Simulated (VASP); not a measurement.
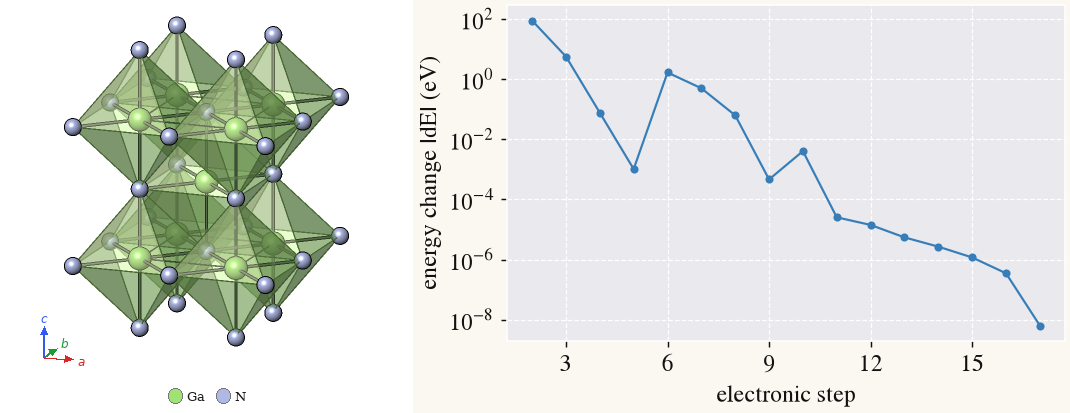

Beside the plot: the structure in its conventional cell.

The plot shows the electronic steps of a calculation: energy change |dE|.

GaN (2 atoms in the cell), run with VASP.

INCAR
```
ENCUT = 520.000000
SIGMA = 0.010000
EDIFF = 1.00e-07
ALGO = Normal
METAGGA = R2SCAN
PREC = Accurate
IBRION = -1
ISIF = 2
ISMEAR = 0
NELM = 120
NSW = 0
LASPH = .TRUE.
LCHARG = .FALSE.
LWAVE = .FALSE.
LREAL = Auto
ISPIN = 2
MAGMOM = -2 -2
NBANDS = 13
```

KPOINTS
```
KPOINTS created by Atomic Simulation Environment
0
Gamma
10 10 10
0 0 0
```

POSCAR
```
Ga N
 1.0000000000000000
     0.0000000000000000    2.1085152350000000    2.0745681397000002
     2.1085152350000000    0.0000000000000000    2.0745681397000002
     2.1085152350000000    2.1085152350000000    0.0000000000000000
 Ga  N
   1   1
Cartesian
  0.0000000000000000  0.0000000000000000  0.0000000000000000
  2.1085152350000000  2.1085152350000000  2.0745681397000006
```

> Was self-consistency reached?

It converged, after 17 steps. The energy change falls unevenly and jumps up by a factor of two or more twice on the way down, most sharply at step 6 (by about 3 orders of magnitude). The jump at step 6 comes where the charge density, held fixed for the first 5 steps, starts to be updated.

The VASP run behind this (2 atoms in its input) needed 93 s (wall time) on one MPI rank of Intel Xeon 6975P-C. Command: `mpirun -np 1 vasp_std`. The host was shared, so the time is rough.
